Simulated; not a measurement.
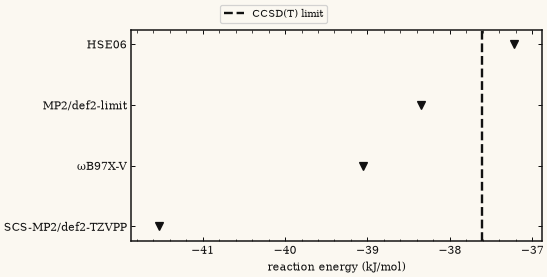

Electronic reaction energy of AlNH₂F₂ ([NH2][Al]([F])[F]) + H₂O (O) → AlHOF₂ ([OH][Al]([F])[F]) + NH₃ (N) (SMILES in brackets) at several levels (functionals in def2-TZVPP unless a basis is named), isolated molecules at PBE0-D4 triple-zeta geometries, minima by their frequencies, no zero-point or thermal terms. The line is frozen-core CCSD(T) at the basis limit (MP2 extrapolated from triple and quadruple zeta, plus CCSD(T) less MP2 in a smaller set). No dispersion term is added to HSE06. The distance of SCS-MP2/def2-TZVPP to the limit includes basis error.

What do zero-point energy and temperature add?

Answer. Zero-point change 2.5 kJ/mol; at 298.15 K and 1 bar the CCSD(T) limit plus thermal terms gives an enthalpy of reaction of −36.0 and a free energy of −37.2 kJ/mol (harmonic PBE0-D4 modes, ideal gas).

Give the values.

Answer.
| level | kJ/mol | less CCSD(T) limit |
| --- | --- | --- |
| HSE06 | −37.2 | 0.4 |
| MP2/def2-limit | −38.4 | −0.7 |
| ωB97X-V | −39.0 | −1.4 |
| SCS-MP2/def2-TZVPP | −41.5 | −3.9 |
| CCSD(T) limit | −37.6 | 0.0 |
